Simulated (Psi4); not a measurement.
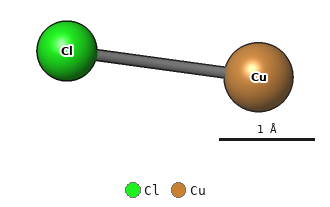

The input geometry (ball-and-stick view, seen at a tilt). Sticks mark near contacts. Bond lengths as drawn: Cl–Cu 2.08 Å.

CuCl: single-point calculation

- system: CuCl, SMILES [Cl][Cu]
- method: TPSS/def2-SVP, RKS (Psi4 1.11)

The geometry comes from this level: PBE0-D4/def2-TZVP.

The input (run.py)
```python
import psi4

psi4.set_memory('1600 MB')
psi4.set_num_threads(1)
psi4.set_output_file('psi4.out', False)

molecule = psi4.geometry("""
0 1
Cl
Cu 1 2.075996
symmetry c1
""")

options = {'reference': 'rks', 'puream': True, 'e_convergence': 1e-09, 'd_convergence': 1e-08, 'scf_type': 'pk', 'dft_radial_points': 99, 'dft_spherical_points': 590}
psi4.set_options(options)

e_tot, wfn = psi4.energy('tpss/def2-SVP', return_wfn=True)
print(f'tpss/def2-SVP energy: {e_tot:.10f} Eh')
```

Command:
```bash
python run.py
```

What the program printed
```
Psi4 1.11 release

   => Loading Basis Set <=

    Name: DEF2-SVP
    Role: ORBITAL
    Keyword: BASIS

         ---------------------------------------------------------
                                   SCF
                              RKS Reference
                        1 Threads,   1525 MiB Core
         ---------------------------------------------------------

  ==> Geometry <==

    Molecular point group: c1
    Full point group: C_inf_v

    Geometry (in Angstrom), charge = 0, multiplicity = 1:

       Center              X                  Y                   Z               Mass
    ------------   -----------------  -----------------  -----------------  -----------------
         CL           0.000000000000     0.000000000000    -1.334460276050    34.968852682000
         CU           0.000000000000     0.000000000000     0.741535723950    62.929597720000

  Running in c1 symmetry.

  Rotational constants: A = ************  B =      0.17401  C =      0.17401 [cm^-1]
  Rotational constants: A = ************  B =   5216.79359  C =   5216.79359 [MHz]
  Nuclear repulsion =  125.667084551372000

  Charge       = 0
  Multiplicity = 1
  Electrons    = 46
  Nalpha       = 23
  Nbeta        = 23

  ==> Algorithm <==

  SCF Algorithm Type is PK.
  DIIS enabled.
  MOM disabled.
  Fractional occupation disabled.
  Guess Type is SAD.
  Energy threshold   = 1.00e-09
  Density threshold  = 1.00e-08
  Integral threshold = 1.00e-12

  ==> Primary Basis <==

  Basis Set: DEF2-SVP
    Blend: DEF2-SVP
    Number of shells: 19
    Number of basis functions: 49
    Number of Cartesian functions: 55
    Spherical Harmonics?: true
    Max angular momentum: 3

  ==> DFT Potential <==

   => LibXC <=

    Version 7.1.2

   => Composite Functional: TPSS <=

    TPSS Meta-GGA XC Functional

    Deriv               =              1
    GGA                 =           TRUE
    Meta                =           TRUE

    Exchange Hybrid     =          FALSE
    MP2 Hybrid          =          FALSE

   => Exchange Functionals <=

    1.0000   XC_MGGA_X_TPSS

   => Correlation Functionals <=

    1.0000   XC_MGGA_C_TPSS

   => LibXC Density Thresholds  <==

    XC_MGGA_C_TPSS:  1.00E-15
    XC_MGGA_X_TPSS:  1.00E-15

   => Molecular Quadrature <=

    Radial Scheme          =       TREUTLER
    Pruning Scheme         =           NONE
    Nuclear Scheme         =       TREUTLER

    Blocking Scheme        =         OCTREE
    BS radius alpha        =              1
    Pruning alpha          =              1
    Radial Points          =             99
    Spherical Points       =            590
    Total Points           =         111598
    Total Blocks           =            976
    Max Points             =            255
    Max Functions          =             48
    Weights Tolerance      =       1.00E-15

  ==> Integral Setup <==

  Using in-core PK algorithm.
   Calculation information:
      Number of atoms:                   2
      Number of AO shells:              19
      Number of primitives:             47
      Number of atomic orbitals:        55
      Number of basis functions:        49

      Integral cutoff                 1.00e-12
      Number of threads:                 1

  Performing in-core PK
  Using 1501850 doubles for integral storage.
  We computed 16267 shell quartets total.
  Whereas there are 18145 unique shell quartets.

  ==> DiskJK: Disk-Based J/K Matrices <==

    J tasked:                  Yes
    K tasked:                   No
    wK tasked:                  No
    Memory [MiB]:              861
    Schwarz Cutoff:          1E-12

  Cached 100.0% of DFT collocation blocks in 0.276 [GiB].

  Minimum eigenvalue in the overlap matrix is 3.7340314139E-02.
  Reciprocal condition number of the overlap matrix is 1.2833330113E-02.
    Using symmetric orthogonalization.

  ==> Pre-Iterations <==

  SCF Guess: Superposition of Atomic Densities via on-the-fly atomic UHF (no occupation information).

   -------------------------
    Irrep   Nso     Nmo
   -------------------------
     A         49      49
   -------------------------
    Total      49      49
   -------------------------

  ==> Iterations <==

                        Total Energy        Delta E     RMS |[F,P]|

   @RKS iter SAD: -2097.98090658822503   -2.09798e+03   0.00000e+00
   @RKS iter   1: -2098.05758871800072   -7.66821e-02   4.39234e-02 DIIS/ADIIS
   @RKS iter   2: -2072.11006794652758    2.59475e+01   6.41998e-02 DIIS/ADIIS
   @RKS iter   3: -2100.24511104165686   -2.81350e+01   1.35605e-02 DIIS/ADIIS
   @RKS iter   4: -2100.39338231634292   -1.48271e-01   4.08432e-03 DIIS/ADIIS
   @RKS iter   5: -2100.40108853603715   -7.70622e-03   2.40844e-03 DIIS/ADIIS
   @RKS iter   6: -2100.40861786828327   -7.52933e-03   1.18473e-03 DIIS/ADIIS
   @RKS iter   7: -2100.40966569755074   -1.04783e-03   4.34198e-04 DIIS/ADIIS
   @RKS iter   8: -2100.40980811675126   -1.42419e-04   1.25461e-04 DIIS/ADIIS
   @RKS iter   9: -2100.40982007916273   -1.19624e-05   1.49183e-05 DIIS
   @RKS iter  10: -2100.40982026551046   -1.86348e-07   1.19496e-06 DIIS
   @RKS iter  11: -2100.40982026663642   -1.12595e-09   6.87380e-08 DIIS
   @RKS iter  12: -2100.40982026663869   -2.27374e-12   1.09200e-08 DIIS
   @RKS iter  13: -2100.40982026663778    9.09495e-13   2.76755e-10 DIIS
  Energy and wave function converged.

  ==> Post-Iterations <==

   Electrons on quadrature grid:
      Ntotal   =   45.9999993238 ; deviation = -6.762e-07

    Orbital Energies [Eh]
    ---------------------

    Doubly Occupied:

       1A   -322.115812     2A   -100.904548     3A    -38.419936
       4A    -33.653599     5A    -33.651581     6A    -33.651581
       7A     -9.177062     8A     -6.961792     9A     -6.954697
      10A     -6.954697    11A     -4.150429    12A     -2.671728
      13A     -2.659554    14A     -2.659554    15A     -0.682761
      16A     -0.300626    17A     -0.252459    18A     -0.252459
      19A     -0.202041    20A     -0.202041    21A     -0.198785
      22A     -0.191158    23A     -0.191158

    Virtual:

      24A     -0.116014    25A      0.059114    26A      0.068551
      27A      0.068551    28A      0.210709    29A      0.567227
      30A      0.720668    31A      0.720668    32A      0.723272
      33A      0.792270    34A      0.792274    35A      0.898727
      36A      0.898727    37A      0.997729    38A      0.997730
      39A      1.100509    40A      1.170080    41A      1.170080
      42A      1.574304    43A      5.702546    44A      5.702546
      45A      5.707997    46A      5.707998    47A      5.712559
      48A      5.716799    49A      5.716799

    Final Occupation by Irrep:
              A
    DOCC [    23 ]
    NA   [    23 ]
    NB   [    23 ]

  @RKS Final Energy: -2100.40982026663778

   => Energetics <=

    Nuclear Repulsion Energy =            125.6670845513719996
    One-Electron Energy =               -3173.2224162494703705
    Two-Electron Energy =                1042.6653796358787076
    DFT Exchange-Correlation Energy =     -95.5198682044180032
    Empirical Dispersion Energy =           0.0000000000000000
    VV10 Nonlocal Energy =                  0.0000000000000000
    Total Energy =                      -2100.4098202666377802

Computation Completed

Properties will be evaluated at   0.000000,   0.000000,   0.000000 [a0]

Properties computed using the SCF density matrix

 Multipole Moments:

 ------------------------------------------------------------------------------------
     Multipole            Electronic (a.u.)      Nuclear  (a.u.)        Total (a.u.)
 ------------------------------------------------------------------------------------

 L = 1.  Multiply by 2.5417464519 to convert [e a0] to [Debye]
 Dipole X            :          0.0000000            0.0000000            0.0000000
 Dipole Y            :          0.0000000            0.0000000            0.0000000
 Dipole Z            :          4.1447516           -2.2323121            1.9124395
 Magnitude           :                                                    1.9124395

 ------------------------------------------------------------------------------------

	total time  =         12 seconds =       0.20 minutes
```

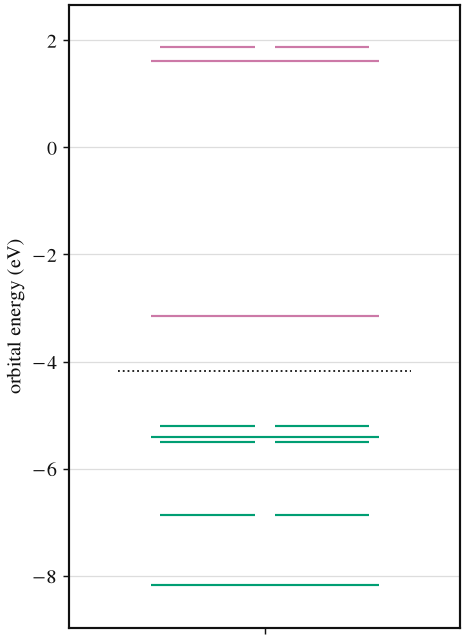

Orbital energies near the frontier; the dotted line parts filled from empty levels, and levels within 0.02 eV of each other stand side by side. Highest filled −5.20 eV, lowest empty −3.16 eV, 2.04 eV apart.

Results in brief

- outcome: converged
- total energy: −2100.409820 hartree
- basis functions: 49
- HOMO: −5.20 eV
- LUMO: −3.16 eV
- dipole moment: 4.86 D
- hardware: 1 thread of Intel Xeon @ 2.50GHz (Skylake/Cascade Lake), 128 GiB of memory available, shared host
- wall time: 14 s
- peak memory: 0.52 GiB
